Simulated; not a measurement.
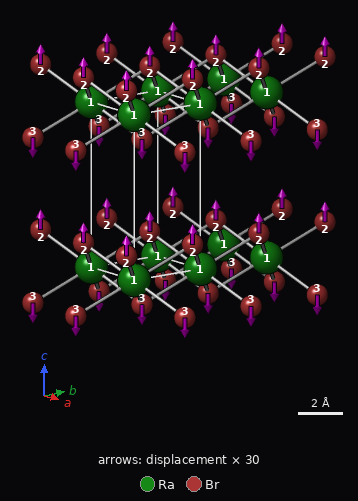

This is a relaxation of solid RaBr₂ (built on the CdI2 type). The starting structure is drawn; purple arrows show the displacements (the part carried along by the change of the cell is left out), magnified 30 times.

A ball-and-stick model of the cell of the calculation, repeated 1 × 2 × 1 with one cell outlined, seen slightly off an axis.

Case: volume × 0.980.

The calculation used DFT r2SCAN, scalar-relativistic, plane waves, PAW. Settings: plane-wave cutoff 600 eV; k-point mesh 6 × 6 × 4; occupations gaussian; smearing width 0.05 eV; no spin polarisation; cell relaxed at fixed volume; force threshold 0.01 eV/Å; at most 40 steps.

**Atoms of which element are displaced furthest, and by how much?**

Bromine: up to 0.034 Å, against 0.000 Å for radium.

**What happened in the run?**

Over 2 accepted moves (3 points after the start) the energy falls by 1.1 meV per atom. Largest force component: 0.072 eV/Å at the start, 0.0059 eV/Å at the end. Pressure: 0.25 GPa at the start and −0.06 GPa at the end. The SCF was repeated once at an unchanged geometry on a basis and grid sized afresh for the cell, which shifted the energy by less than 0.05 meV per atom at most. The largest moves relative to the cell, 0.034 Å, are those of Br2 and Br3. Br3 goes along −c. Ra stays in place. The drawn cell changes at constant volume: a = b 5.100 → 5.119 Å (+0.4 %), c 7.735 → 7.679 Å (−0.7 %). Among the contacts that change: Ra1–Br2 3.312 → 3.332 Å. The space group stays P-3m1 (No. 164).

Cost: the r2SCAN fixed-volume relaxation behind this (3 atoms in its input) took 31 s on 4 threads (processor not recorded). The program was a development build.
